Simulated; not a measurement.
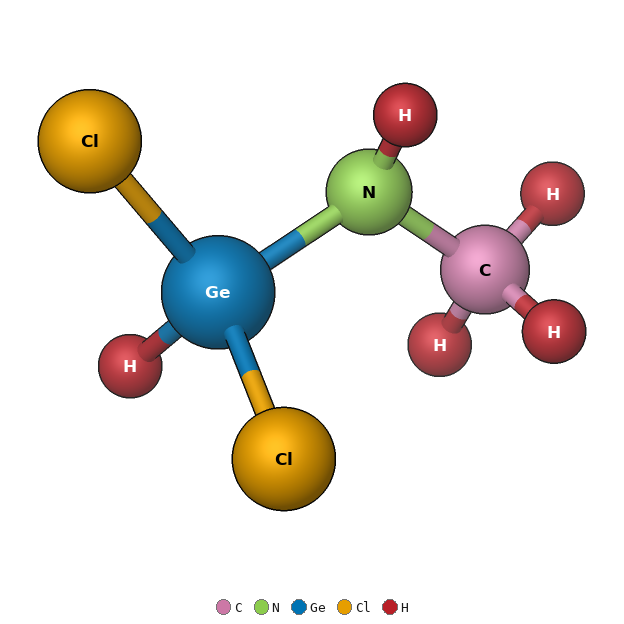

Starting geometry of the run.

Input file:

```yaml
crystal:
  periodic: [false, false, false]
  atoms:
    - {symbol: C, position_ang: [-0.501555, -1.179308, 0.715939]}
    - {symbol: N, position_ang: [0.251272, 0.064179, 0.713540]}
    - {symbol: Ge, position_ang: [0.605054, 0.873717, -0.862631]}
    - {symbol: Cl, position_ang: [-1.179535, 1.271383, -2.013010]}
    - {symbol: Cl, position_ang: [1.492548, 2.756885, -0.385755]}
    - {symbol: H, position_ang: [-1.566007, -1.057244, 0.482489]}
    - {symbol: H, position_ang: [-0.414235, -1.660890, 1.692826]}
    - {symbol: H, position_ang: [-0.076621, -1.868564, -0.018440]}
    - {symbol: H, position_ang: [-0.052564, 0.710608, 1.428378]}
    - {symbol: H, position_ang: [1.524745, 0.038032, -1.750436]}
basis:
  gaussian: {orbitals: "6-31G*"}
hamiltonian: {xc: {name: revPBE}, dispersion: d4}
md: {timestep: 1 fs, n_steps: 30, ensemble: nvt_langevin, temperature: 500, initial_velocities: maxwell_boltzmann, friction: 0.01, seed: 450}
```

Command:

```sh
dft run in.yaml --threads 4 --pin off --events-out ev --progress --plain --max-ram 10444MiB
```

Result (its end):

```
mean field -84155.87685178 eV, -3092.6714314009 hartree, gradient 2.7e-5 eV, S^2 0.000000; 1 other end points of the search recorded, 0 dependent functions left out
the calculation of the forces begins
reference -84155.87689467 eV, -3092.6714329769 hartree; 42, 42 occupied and 71, 71 virtual orbitals, 1384 factors
md step    30: t =    30.00 fs  T =   425.1 K  F+E_penalty+E_count = -84156.59544030 eV  E_kin = 0.549427 eV  (31 SCF iters, 5 dispersion substeps)
Total energy: -84156.59548319 eV, -3092.6978406179 hartree
Atom 0 at    -0.438843    -1.170621     0.769592 Å, force    -0.966459    -0.258399    -1.108933 eV/Å
Atom 1 at     0.250143     0.113641     0.870798 Å, force     0.798276     0.003482    -1.304190 eV/Å
Atom 2 at     0.551313     0.854270    -0.838726 Å, force     1.790034     0.357780     0.944926 eV/Å
Atom 3 at    -1.143388     1.349537    -2.039740 Å, force    -0.740739     0.033578    -0.392859 eV/Å
Atom 4 at     1.587130     2.777116    -0.400192 Å, force    -0.344341    -0.376007    -0.070412 eV/Å
Atom 5 at    -1.365253    -1.132435     0.119821 Å, force     0.557785    -0.348267     0.355443 eV/Å
Atom 6 at    -0.732582    -1.542456     1.720485 Å, force    -0.676513     0.044796     1.620982 eV/Å
Atom 7 at     0.213001    -2.000164     0.469685 Å, force     0.433172     0.239824    -0.765891 eV/Å
Atom 8 at    -0.324152     0.807896     1.324578 Å, force    -0.547743     0.401940     0.703739 eV/Å
Atom 9 at     1.607661     0.056475    -1.657014 Å, force    -0.303473    -0.098727     0.017194 eV/Å
Dipole moment:    -0.264639    -0.587334     0.175657 e Å
```

The calculation finished and met its thresholds.

The calculation behind this (10 atoms in its input) took 74 s of wall time on 4 threads of Arm Neoverse N1. The host was shared, and the program was a development build.
